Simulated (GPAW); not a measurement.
# Electron transmission: Ag chain with one C atom in line

The transmission of an Ag chain with one C atom in line, at zero bias (PBE in GPAW, DZP basis). The grey steps count the channels that the perfect lead has open at each energy, the most that could pass. Both spins are treated alike.

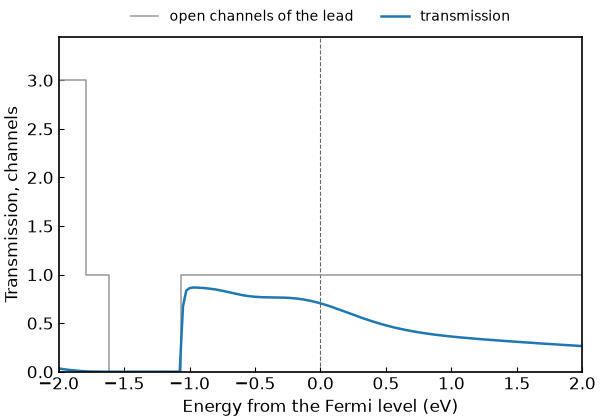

At the Fermi level the lead offers one channel for each spin, of which 0.704 gets through. That makes a conductance of 0.704 G₀ (G₀ = 2e²/h). The leads are straight, evenly spaced chains, which a free chain of such atoms needn't be.

Values given without a source come from calculations.

Measured cost: 1.8 min on 1 thread of Arm Neoverse V2, shared host (GPAW, transmission, PBE, LCAO, Ag14C, 15 atoms, k-mesh 1×1×2, basis dzp, transverse mesh 1×1).
